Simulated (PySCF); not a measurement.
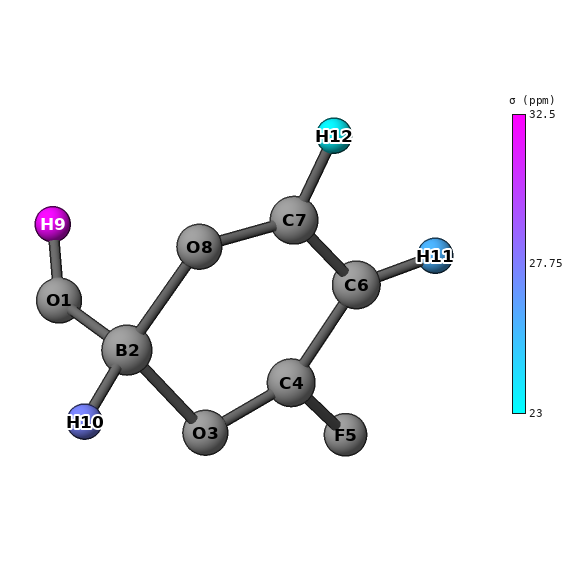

Atoms are coloured by their isotropic NMR shieldings (H only, the others grey). Geometry: a frame of a GFN2-xTB molecular-dynamics simulation, not a minimum. Method: GIAO PBE0/pcSseg-1 NMR shielding, non-relativistic, gas phase (PySCF 2.14.0).

**Which H atom is the most shielded (lowest chemical shift)?**

H9 (32.08 ppm).

**Which H atom is the least shielded (highest chemical shift)?**

H12 (23.37 ppm).

**How wide is the range of H shifts?**

8.71 ppm.

List the isotropic NMR shieldings of the H atoms.

```csv
atom,σ (ppm)
H9,32.08
H10,27.56
H11,25.85
H12,23.37
```

Time and hardware: the PBE0/pcSseg-1 NMR shielding run behind this (12 atoms in its input) took 29 s of wall time on one thread (processor not recorded).
